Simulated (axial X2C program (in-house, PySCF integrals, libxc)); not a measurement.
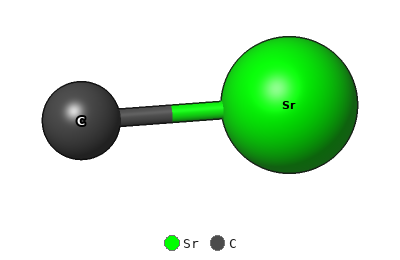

**Figure 1.** The molecule at the reference distance of 2.226 Å.

# Relativistic diatomic calculation, with input and output: SrC⁻

System: SrC⁻, single determinant with Ω = 3/2.
Method: M06, two-component X2C with atomic mean-field Coulomb and Gaunt terms, Sr dyall-acv3z, C dyall-av3z (cores contracted) (axial X2C program (in-house, PySCF integrals, libxc)).

## Input
```
{"zs": [38, 6], "q": -1, "bas": ["dyall-acv3z", "dyall-av3z"], "levels": ["PBE0", "HF", "M06"], "cc": true, "r0": 2.24, "thr": -2.0, "nmax": 90, "npts": 10, "nst": 2, "ntry": 6}
```

The line is the task of a batch: nuclear charges, charge, bases, the levels to run, a first guess of the distance and further settings. This report covers M06 with spin-orbit coupling. The log is that of the reference distance 2.226 Å.

Hardware: 1 thread of Arm Neoverse V1, 24 GiB of memory available, shared host.

Launched within a batch (the task file carries these settings):
```bash
python <driver script> task.json out
```

## Output
```
two-component X2C + atomic mean field  M06
basis functions 207  fitting functions 1059  grid points 5081
iter        total energy     max residual
   1      -3216.058936648     1.31e-01
   2      -3216.067182263     3.06e-03
   3      -3216.068197198     1.24e-03
   4      -3216.068563931     9.90e-04
   5      -3216.068713021     6.47e-04
   6      -3216.068781319     4.97e-04
   7      -3216.068817306     4.37e-04
   8      -3216.068839165     3.60e-04
   9      -3216.068852906     2.80e-04
  10      -3216.068861541     2.26e-04
  11      -3216.068867277     2.03e-04
  12      -3216.068871035     1.62e-04
  13      -3216.068873454     1.40e-04
  14      -3216.068875037     1.48e-04
  15      -3216.068876017     1.81e-04
  16      -3216.068876728     1.96e-04
  17      -3216.068877292     1.88e-04
  18      -3216.068877751     1.60e-04
  19      -3216.068878094     1.37e-04
  20      -3216.068878368     1.29e-04
  21      -3216.068878589     1.36e-04
  22      -3216.068878841     1.42e-04
  23      -3216.068878803     1.34e-04
  24      -3216.068878733     1.18e-04
  25      -3216.068878573     1.39e-04
  26      -3216.068878384     1.74e-04
  27      -3216.068878405     1.75e-04
  28      -3216.068878462     1.79e-04
  29      -3216.068878627     1.62e-04
  30      -3216.068878817     1.67e-04
  31      -3216.068878855     1.30e-04
  32      -3216.068878793     9.21e-05
  33      -3216.068878778     9.17e-05
  34      -3216.068878859     8.90e-05
  35      -3216.068878905     8.94e-05
  36      -3216.068878882     8.61e-05
  37      -3216.068878864     8.57e-05
  38      -3216.068878939     9.49e-05
  39      -3216.068878787     7.48e-05
  40      -3216.068878705     6.13e-05
  41      -3216.068878591     9.43e-05
  42      -3216.068878540     1.34e-04
  43      -3216.068878422     1.44e-04
  44      -3216.068878325     1.35e-04
  45      -3216.068878330     1.31e-04
  46      -3216.068878296     1.25e-04
  47      -3216.068878289     1.23e-04
  48      -3216.068878244     1.23e-04
  49      -3216.068878146     1.19e-04
  50      -3216.068878063     1.19e-04
  51      -3216.068877998     1.15e-04
  52      -3216.068877848     1.17e-04
  53      -3216.068877720     1.20e-04
  54      -3216.068877843     1.16e-04
  55      -3216.068878160     1.15e-04
  56      -3216.068878443     1.46e-04
  57      -3216.068878345     1.28e-04
  58      -3216.068878218     1.15e-04
  59      -3216.068878097     1.08e-04
  60      -3216.068878001     1.09e-04
  61      -3216.068877951     1.11e-04
  62      -3216.068878003     1.08e-04
  63      -3216.068878070     1.04e-04
  64      -3216.068878116     1.02e-04
  65      -3216.068878126     1.02e-04
  66      -3216.068878502     1.42e-04
  67      -3216.068878721     1.51e-04
  68      -3216.068878876     1.26e-04
  69      -3216.068878823     1.52e-04
  70      -3216.068878766     1.50e-04
  71      -3216.068878640     1.53e-04
  72      -3216.068878510     1.43e-04
  73      -3216.068878416     1.37e-04
  74      -3216.068878293     1.28e-04
  75      -3216.068878139     1.20e-04
  76      -3216.068878030     1.22e-04
  77      -3216.068877935     1.27e-04
  78      -3216.068877944     1.25e-04
  79      -3216.068878030     1.22e-04
  80      -3216.068878139     1.21e-04
NOT converged
one-electron -4562.10285838  Coulomb 1404.55005375  exact exchange -29.49491627  xc functional -81.88956257  nuclear repulsion 54.20143939  atomic mean-field constant -1.33303406
```

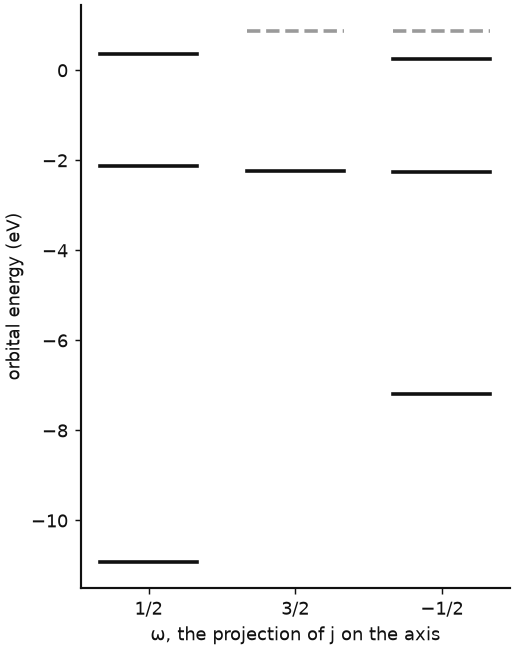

**Figure 2.** Orbital energies near the frontier at 2.23 Å, filled (solid) and empty (dashed). The highest filled spinor (1/2; 71 % Sr s, 8 % Sr p) lies at 0.36 eV, the lowest empty one (3/2; 100 % Sr p) at 0.87 eV. A filled level above zero is held only by the finite basis .

## Outcome

- outcome: 2 of 6 points not converged
- wall time: 34 s

## What went wrong

2 of the 6 points of the curve did not converge at the level reported and have no energy. The log shown is that of a point that failed. The curve is incomplete.
